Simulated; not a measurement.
# Electron bands of 1T-PbI₂ bilayer in an electric field

1T-PbI₂ bilayer, with a = 4.552 Å in the plane. A PBE calculation by the program (a plane-wave cutoff of 420 eV and 12 × 12 × 1 k-points). The field stands at right angles to the layer. Each panel has its zero at its own valence-band top.

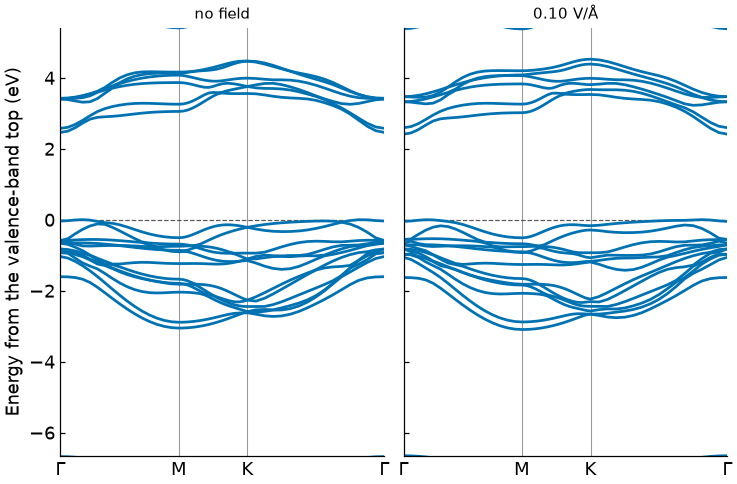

```
   field  gap on the path (eV)  smallest vertical gap (eV)                                     valence top  conduction bottom
no field                  2.46                        2.50  between Γ and M (about 19 % of the way from Γ)                  Γ
0.10 V/Å                  2.41                        2.46  between Γ and K (about 19 % of the way from Γ)                  Γ
```

The gap on this path is largest with no field, 2.46 eV, and smallest with 0.10 V/Å, 2.41 eV. Gaps from PBE tend to fall short of measured ones, often by a third or more. Spin–orbit coupling is left out.

Wall times of the underlying runs (PBE-D3(BJ), PbI2, 6 atoms, k-mesh 12×12×1, cutoff 420 eV), all on 4 threads of Arm Neoverse V2, shared host:

| run | wall time |
| --- | --- |
| SCF, bands and DOS | 39 s |
| SCF and bands (altered settings) | 97 s |
